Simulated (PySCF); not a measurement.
# Geometry relaxation, with input and output: C₂H₇GeP

The run: geometry relaxation of C₂H₇GeP. Method and program: PBE0-D3(BJ)/def2-SVP geometry optimisation, gas phase (PySCF 2.14.0).

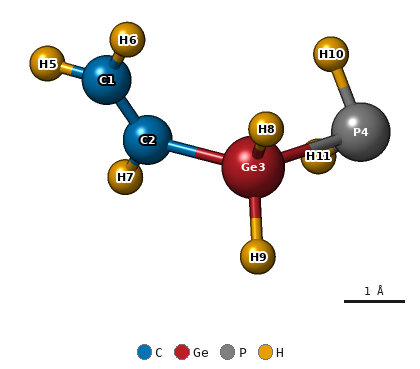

Figure 1. The input geometry (ball-and-stick view, seen at a tilt; atoms are numbered from 1 in the order of the input). Sticks mark near contacts.

**Input file**
```
{"job": {"xc": "PBE0", "basis": "def2-SVP", "d3": "d3bj", "grid": 1, "maxiter": 30, "shake": 0.01, "kind": "geom"}, "charge": 0, "multiplicity": 1}
C     -1.923460     0.332160    -0.231260
C     -0.952030    -0.513490    -0.268990
Ge     0.642830    -0.365730     0.833560
P      2.560470     0.421440    -0.264220
H     -2.816770     0.261460    -0.879640
H     -1.938070     1.204140     0.438210
H     -0.974200    -1.342580    -0.960100
H      0.373510     0.534770     2.015810
H      0.970240    -1.715800     1.448290
H      1.837590     1.507320    -0.766910
H      2.258010    -0.349530    -1.380410
```

The first line tells a small driver script what to run in PySCF; the rest is the geometry in Å.

Hardware: 1 CPU thread, shared host.

Launched with:
```bash
OMP_NUM_THREADS=1 python <driver script> task.json out
```

**What the program printed**
```
step   0  E = -2497.83446787  max force = 0.054223
step   1  E = -2497.83995050  max force = 0.008872
step   2  E = -2497.84028444  max force = 0.001713
step   3  E = -2497.84034341  max force = 0.000881
step   4  E = -2497.84040107  max force = 0.002176
step   5  E = -2497.84043564  max force = 0.001659
step   6  E = -2497.84046953  max force = 0.000832
step   7  E = -2497.84049612  max force = 0.001895
step   8  E = -2497.84052072  max force = 0.002388
step   9  E = -2497.84053750  max force = 0.001074
step  10  E = -2497.84054089  max force = 0.000268
optimisation converged
```

**Trajectory as extended XYZ (Å, eV, eV/Å), 11 frames, from step=0 to step=10**
```
11
Properties=species:S:1:pos:R:3:forces:R:3 step=0 energy=-67969.53792
C    -1.9235    0.3322   -0.2313   -2.7883   2.3183  -0.0601
C    -0.9520   -0.5135   -0.2690    2.6284  -1.5482   0.2348
Ge    0.6428   -0.3657    0.8336    0.1416  -0.0894  -0.1792
P     2.5605    0.4214   -0.2642    0.1082  -0.1397   0.9633
H    -2.8168    0.2615   -0.8796    0.2530  -0.1034   0.1390
H    -1.9381    1.2041    0.4382    0.0735  -0.1001   0.0181
H    -0.9742   -1.3426   -0.9601   -0.0784  -0.4916  -0.4198
H     0.3735    0.5348    2.0158   -0.1593   0.5147   0.3443
H     0.9702   -1.7158    1.4483    0.1498  -0.4678   0.0192
H     1.8376    1.5073   -0.7669   -0.2722   0.6465  -0.2684
H     2.2580   -0.3495   -1.3804   -0.0564  -0.5392  -0.7912
11
Properties=species:S:1:pos:R:3:forces:R:3 step=1 energy=-67969.68711
C    -1.8826    0.2430   -0.1897    0.4305  -0.4152   0.0243
C    -0.8630   -0.6309   -0.2394   -0.4562   0.2379  -0.0438
Ge    0.7325   -0.4793    0.8409    0.0404   0.0301   0.1600
P     2.4972    0.3318   -0.4523   -0.0853   0.0226  -0.2147
H    -2.7530    0.1437   -0.8428   -0.0875   0.0296  -0.0577
H    -1.8874    1.0790    0.5139   -0.0288   0.0989   0.0527
H    -0.9115   -1.4541   -0.9650    0.0169   0.0177   0.0185
H     0.4777    0.5223    1.9999    0.0437  -0.1290  -0.1472
H     1.1426   -1.8592    1.4141   -0.0205   0.1371  -0.0535
H     1.7141    1.4347   -0.9409    0.0883  -0.1317   0.0742
H     2.1533   -0.4958   -1.5807    0.0585   0.1019   0.1870
11
Properties=species:S:1:pos:R:3:forces:R:3 step=2 energy=-67969.69620
C    -1.8942    0.2309   -0.1796    0.0837  -0.0503   0.0300
C    -0.8763   -0.6344   -0.2457   -0.0881   0.0471   0.0011
Ge    0.7306   -0.4710    0.8277   -0.0029   0.0003  -0.0501
P     2.5119    0.3366   -0.4471   -0.0250  -0.0047   0.0067
H    -2.7742    0.1451   -0.8270   -0.0031  -0.0091   0.0087
H    -1.8929    1.0671    0.5291   -0.0229   0.0112  -0.0107
H    -0.9248   -1.4558   -0.9721    0.0161   0.0064  -0.0021
H     0.4757    0.5228    1.9766   -0.0018   0.0118   0.0032
H     1.1451   -1.8382    1.4030    0.0111  -0.0152   0.0033
H     1.7344    1.4292   -0.9438    0.0134  -0.0028  -0.0058
H     2.1846   -0.4972   -1.5632    0.0194   0.0052   0.0156
11
Properties=species:S:1:pos:R:3:forces:R:3 step=3 energy=-67969.69780
C    -1.9048    0.2264   -0.1704   -0.0336   0.0017   0.0028
C    -0.8822   -0.6294   -0.2479    0.0394  -0.0102   0.0154
Ge    0.7297   -0.4664    0.8188   -0.0015   0.0042  -0.0447
P     2.5217    0.3385   -0.4423   -0.0062  -0.0012   0.0453
H    -2.7878    0.1275   -0.8124   -0.0052   0.0157   0.0145
H    -1.9115    1.0637    0.5375   -0.0022  -0.0150  -0.0114
H    -0.9290   -1.4481   -0.9771    0.0035   0.0016  -0.0051
H     0.4738    0.5262    1.9676   -0.0001   0.0194   0.0168
H     1.1455   -1.8336    1.3940    0.0035  -0.0150   0.0021
H     1.7535    1.4297   -0.9525   -0.0044   0.0149  -0.0171
H     2.2109   -0.4994   -1.5574    0.0069  -0.0161  -0.0187
11
Properties=species:S:1:pos:R:3:forces:R:3 step=4 energy=-67969.69937
C    -1.9218    0.2125   -0.1568   -0.1119   0.0812   0.0283
C    -0.8889   -0.6265   -0.2566    0.0948  -0.0604  -0.0088
Ge    0.7264   -0.4563    0.8040    0.0019   0.0031  -0.0093
P     2.5347    0.3467   -0.4324    0.0065   0.0094   0.0486
H    -2.8171    0.1148   -0.7821    0.0210  -0.0217  -0.0122
H    -1.9306    1.0422    0.5597    0.0153  -0.0090   0.0064
H    -0.9305   -1.4396   -0.9921   -0.0065   0.0008  -0.0119
H     0.4631    0.5369    1.9518    0.0041   0.0083   0.0096
H     1.1460   -1.8223    1.3820   -0.0067  -0.0029  -0.0014
H     1.7794    1.4312   -0.9740   -0.0153   0.0154  -0.0188
H     2.2592   -0.5045   -1.5456   -0.0033  -0.0242  -0.0305
11
Properties=species:S:1:pos:R:3:forces:R:3 step=5 energy=-67969.70031
C    -1.9323    0.2032   -0.1444   -0.0853   0.0254  -0.0128
C    -0.8905   -0.6234   -0.2625    0.0741  -0.0228   0.0145
Ge    0.7249   -0.4480    0.7959    0.0024  -0.0041   0.0151
P     2.5402    0.3555   -0.4271    0.0056   0.0146   0.0078
H    -2.8275    0.0995   -0.7686    0.0036  -0.0040  -0.0006
H    -1.9481    1.0238    0.5824    0.0194  -0.0107   0.0030
H    -0.9282   -1.4290   -1.0066   -0.0068   0.0124  -0.0117
H     0.4570    0.5448    1.9444    0.0052  -0.0027  -0.0015
H     1.1465   -1.8136    1.3744   -0.0056   0.0011   0.0011
H     1.7889    1.4315   -0.9927   -0.0100  -0.0003  -0.0084
H     2.2889   -0.5091   -1.5373   -0.0026  -0.0090  -0.0067
11
Properties=species:S:1:pos:R:3:forces:R:3 step=6 energy=-67969.70123
C    -1.9506    0.1856   -0.1294    0.0231  -0.0230  -0.0085
C    -0.8888   -0.6144   -0.2681   -0.0186   0.0077  -0.0053
Ge    0.7269   -0.4355    0.7884   -0.0127   0.0039   0.0378
P     2.5462    0.3724   -0.4225    0.0033   0.0156  -0.0428
H    -2.8442    0.0727   -0.7540   -0.0027   0.0021   0.0042
H    -1.9801    0.9904    0.6140    0.0043  -0.0019   0.0046
H    -0.9161   -1.4043   -1.0293    0.0077   0.0052  -0.0118
H     0.4545    0.5543    1.9391    0.0059  -0.0102  -0.0059
H     1.1520   -1.8014    1.3647   -0.0076   0.0062  -0.0006
H     1.7933    1.4303   -1.0215   -0.0022  -0.0164   0.0062
H     2.3266   -0.5150   -1.5235   -0.0005   0.0108   0.0220
11
Properties=species:S:1:pos:R:3:forces:R:3 step=7 energy=-67969.70196
C    -1.9639    0.1594   -0.1097    0.0974  -0.0701  -0.0263
C    -0.8827   -0.6096   -0.2813   -0.0895   0.0542   0.0074
Ge    0.7266   -0.4183    0.7809    0.0061  -0.0151   0.0356
P     2.5456    0.4033   -0.4192    0.0089   0.0135  -0.0631
H    -2.8582    0.0445   -0.7323   -0.0161   0.0102   0.0034
H    -2.0038    0.9380    0.6604   -0.0166   0.0035   0.0020
H    -0.8945   -1.3747   -1.0681    0.0126   0.0082  -0.0003
H     0.4413    0.5671    1.9324   -0.0018  -0.0131  -0.0096
H     1.1601   -1.7817    1.3572   -0.0011   0.0076   0.0023
H     1.7802    1.4263   -1.0622    0.0010  -0.0196   0.0147
H     2.3691   -0.5191   -1.5001   -0.0011   0.0206   0.0338
11
Properties=species:S:1:pos:R:3:forces:R:3 step=8 energy=-67969.70263
C    -1.9764    0.1298   -0.0943    0.1228  -0.0590  -0.0120
C    -0.8732   -0.6014   -0.2902   -0.1089   0.0423  -0.0026
Ge    0.7308   -0.4021    0.7785    0.0067  -0.0114   0.0223
P     2.5419    0.4393   -0.4211    0.0037   0.0058  -0.0434
H    -2.8663    0.0126   -0.7225   -0.0171   0.0071   0.0044
H    -2.0374    0.8784    0.7037   -0.0258   0.0085  -0.0030
H    -0.8639   -1.3375   -1.1043    0.0199   0.0032   0.0016
H     0.4329    0.5758    1.9327   -0.0050  -0.0088  -0.0040
H     1.1751   -1.7631    1.3519    0.0031   0.0048   0.0012
H     1.7545    1.4211   -1.1001    0.0017  -0.0106   0.0123
H     2.4020   -0.5178   -1.4763   -0.0012   0.0180   0.0232
11
Properties=species:S:1:pos:R:3:forces:R:3 step=9 energy=-67969.70308
C    -1.9779    0.1080   -0.0894    0.0552  -0.0168  -0.0011
C    -0.8628   -0.6001   -0.2951   -0.0475   0.0144  -0.0037
Ge    0.7351   -0.3938    0.7826    0.0064  -0.0023  -0.0034
P     2.5320    0.4707   -0.4248   -0.0018  -0.0004  -0.0015
H    -2.8636   -0.0086   -0.7241   -0.0063   0.0021   0.0004
H    -2.0567    0.8381    0.7242   -0.0172   0.0009  -0.0024
H    -0.8342   -1.3150   -1.1272    0.0101  -0.0049   0.0055
H     0.4245    0.5759    1.9394   -0.0054  -0.0017   0.0025
H     1.1920   -1.7517    1.3525    0.0059   0.0000  -0.0014
H     1.7194    1.4197   -1.1192   -0.0001   0.0029   0.0033
H     2.4121   -0.5081   -1.4609    0.0007   0.0056   0.0016
11
Properties=species:S:1:pos:R:3:forces:R:3 step=10 energy=-67969.70318
C    -1.9759    0.1024   -0.0929   -0.0015   0.0066   0.0030
C    -0.8594   -0.6032   -0.2948    0.0027  -0.0053  -0.0026
Ge    0.7368   -0.3938    0.7858    0.0005   0.0030  -0.0082
P     2.5274    0.4811   -0.4245   -0.0037  -0.0005   0.0138
H    -2.8592   -0.0143   -0.7312    0.0008  -0.0031  -0.0014
H    -2.0620    0.8311    0.7214   -0.0030  -0.0018  -0.0013
H    -0.8245   -1.3166   -1.1279    0.0017  -0.0052   0.0021
H     0.4210    0.5721    1.9442   -0.0026   0.0003   0.0034
H     1.2001   -1.7504    1.3533    0.0048  -0.0014  -0.0028
H     1.7064    1.4249   -1.1157   -0.0010   0.0071  -0.0004
H     2.4090   -0.4981   -1.4599    0.0013   0.0003  -0.0057
```

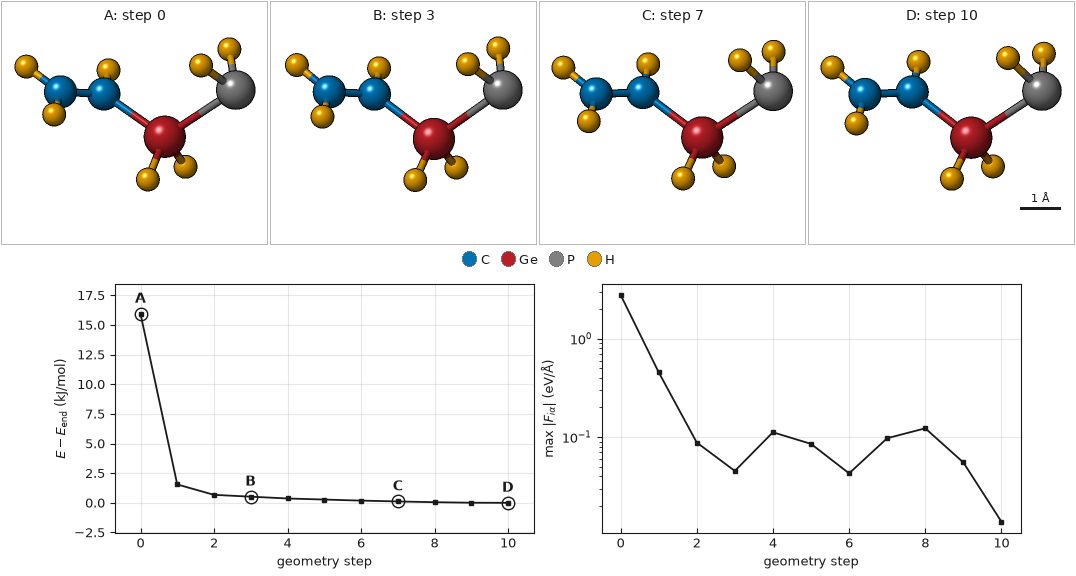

Figure 2. Frames of the relaxation (ball-and-stick view, seen at a tilt) above the curves, on which the letters mark them (steps are counted from 0).

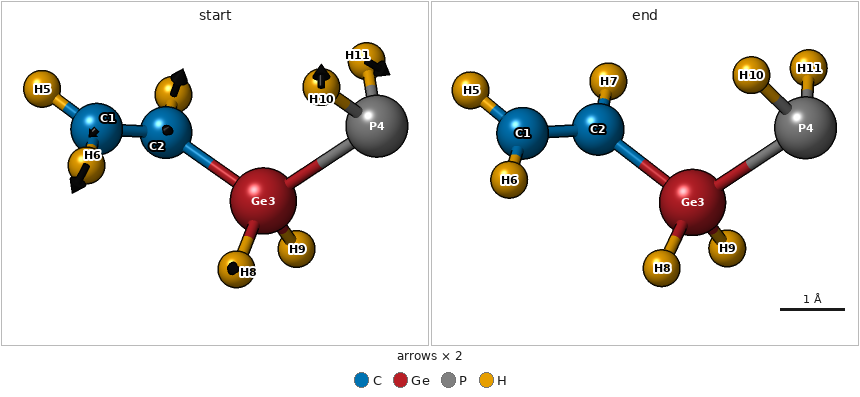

Figure 3. Before (left) and after (right) the relaxation, at one scale (ball-and-stick view, seen at a tilt). The black arrows give the displacements, magnified 2 times. Over 10 geometry steps the energy falls by 15.9 kJ/mol. Largest force component: 2.8 eV/Å at the start, 0.014 eV/Å at the end. The largest moves after the best rigid fit, 0.29 Å, are those of H6 and H7. Largest moves by element: H 0.29 Å, C 0.10 Å, Ge 0.04 Å, P 0.03 Å. Among the contacts that change: C1–C2 1.288 → 1.336 Å, P4–H11 1.390 → 1.430 Å, P4–H10 1.398 → 1.429 Å, Ge3–H8 1.510 → 1.541 Å. Among the angles that change: H8–Ge3–H9 104.6° → 109.7°, C2–Ge3–P4 115.5° → 112.5°, Ge3–P4–H10 90.4° → 93.3°. (Atoms are counted from 1 in the order of the input.)

**Results in brief**

```tsv
quantity	value
outcome	converged
total energy	−2497.840541 hartree
dipole moment	1.50 D
point group	C1
wall time	44 s
peak memory	0.48 GiB
```

Hardware: one thread of AMD EPYC 7B13. The machine was shared with other jobs.
